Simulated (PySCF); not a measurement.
The calculation's input:

```
{"job": {"kind": "nmr", "xc": "PBE0", "basis": "pcSseg-1"}, "charge": 0, "multiplicity": 1}
O     -0.903151    -0.427523    -1.264932
Si    -2.360544     0.006155    -0.598396
O     -2.050937     1.104867     0.611855
Si    -0.629180     1.753196     1.179325
O      0.610604     1.107858     0.282979
Si     0.678614    -0.110463    -0.849054
O      1.512651     0.353448    -2.186892
C      1.507997    -1.586259    -0.124851
C      1.941879    -1.606619     1.140379
H     -3.032074    -1.187011    -0.021032
H     -3.202944     0.646226    -1.642535
H     -0.455151     1.384128     2.609158
H     -0.649486     3.227963     1.000931
H      1.118230     1.033675    -2.740330
H      1.642035    -2.480242    -0.746168
H      1.835861    -0.733529     1.793566
H      2.426020    -2.486891     1.577109
```

Launched as:

```sh
OMP_NUM_THREADS=1 python cluster_run.py task.json out
```

Geometry: PBE0-D3(BJ)/def2-SVP.

All numbers below come from PBE0/pcSseg-1, SCF density, gas phase, non-relativistic (PySCF 2.14.0).

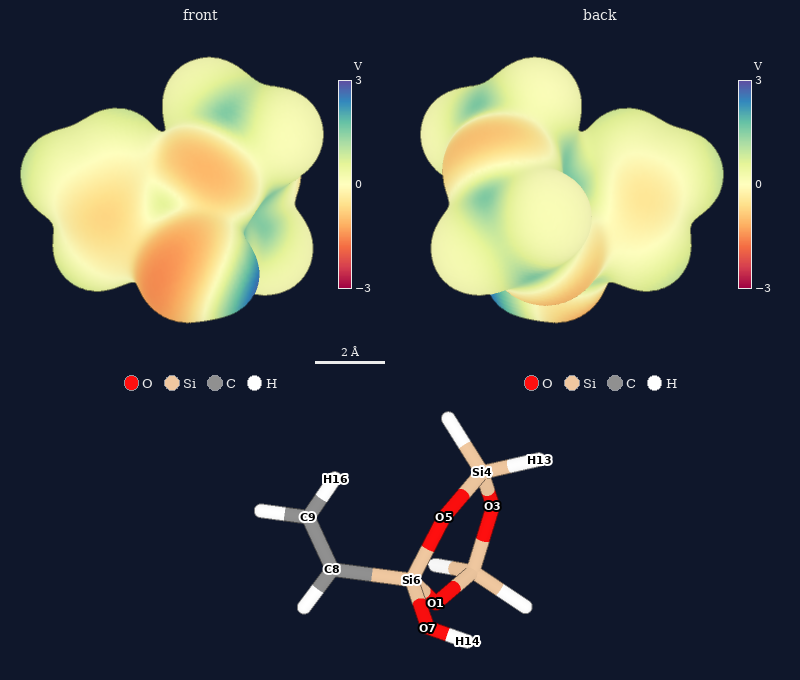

C₂H₈O₄Si₃ (SMILES C=C[Si]1(O)O[SiH2]O[SiH2]O1). The electrostatic potential painted on the density surface at 0.002 e/bohr³, seen from the front and from behind; red is negative and blue positive. The bare structure is drawn below in the same view.

**Which sites attract a positive test charge, and which a negative one?**

A positive charge is drawn to the negative regions and a negative charge to the positive ones. The most negative region (about −1.5 V) lies over O7, the most positive (about +2.5 V) over H14. O7 is a likely acceptor of a hydrogen bond.

**What dipole moment does the calculation give?**

Its dipole moment is 0.60 D.

Time and hardware: the PBE0/pcSseg-1 NMR shielding run behind this (17 atoms in its input) took 41 s (wall time) on one thread of Arm Neoverse V2, with a peak memory of 1.3 GiB. The host was shared with other jobs.
